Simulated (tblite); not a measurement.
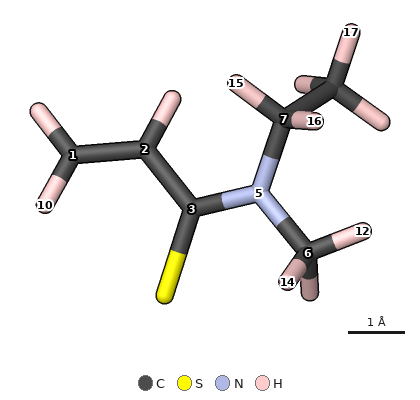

Fig. 1: The structure as given in the input (stick view, seen at a tilt; atoms are numbered from 1 in the order of the input). Bond lengths as drawn: C–C 1.33 to 1.53 Å, C–H 1.08 to 1.09 Å, C–N 1.34 to 1.45 Å and C–S 1.66 Å.

# Relaxed scan of C6H11NS

The run: relaxed scan of C6H11NS, SMILES C=CC(=S)N(C)CC. Method and program: GFN2-xTB relaxed scan under a harmonic restraint, gas phase (tblite 0.8.0).

The input
```
{"job": {"xc": "GFN2-xTB", "basis": "xTB", "coordinate": [["t", [1, 2, 4, 5], 0.25], ["t", [1, 2, 4, 6], 0.25], ["t", [3, 2, 4, 5], 0.25], ["t", [3, 2, 4, 6], 0.25]], "kind": "drive"}, "charge": 0, "multiplicity": 1}
C      2.479074     1.064364    -1.581424
C      1.471301     0.839813    -0.747330
C      0.984944    -0.501069    -0.434694
S      2.004287    -1.800845    -0.572079
N     -0.275037    -0.667728     0.002433
C     -0.696717    -1.980513     0.429870
C     -1.280142     0.374050    -0.008961
C     -1.436162     1.036034     1.360069
H      2.847973     2.056723    -1.773287
H      2.965115     0.249742    -2.091938
H      0.997763     1.667158    -0.236147
H     -1.652679    -1.909467     0.941967
H      0.049748    -2.405668     1.102823
H     -0.789527    -2.653674    -0.427058
H     -1.021777     1.119958    -0.763052
H     -2.230538    -0.079048    -0.307277
H     -2.208096     1.799775     1.317224
H     -0.502898     1.498978     1.671214
H     -1.716435     0.300668     2.110185
```

The first line tells a small driver script what to run in tblite; the rest is the geometry in Å.

Command:
```bash
OMP_NUM_THREADS=1 python <driver script> task.json out
```

Log
```
point  coordinate     E/eV
  0    -68.700     -669.26879
  1    -54.300     -669.15427
  2    -39.800     -668.96467
  3    -24.500     -668.75736
  4     -8.600     -668.60722
  5      7.800     -668.61100
  6     23.700     -668.75438
  7     38.800     -668.94909
  8     53.500     -669.13470
  9     68.000     -669.25956
 10     82.300     -669.31211
 11     96.600     -669.29058
```

Key numbers

| quantity | value |
| --- | --- |
| outcome | converged |
| hardware | 1 CPU thread, shared host |
| wall time | 7.2 s |
| peak memory | 0.19 GiB |

Hardware used: one thread of Intel Xeon Platinum 8259CL. The machine was shared with other jobs.
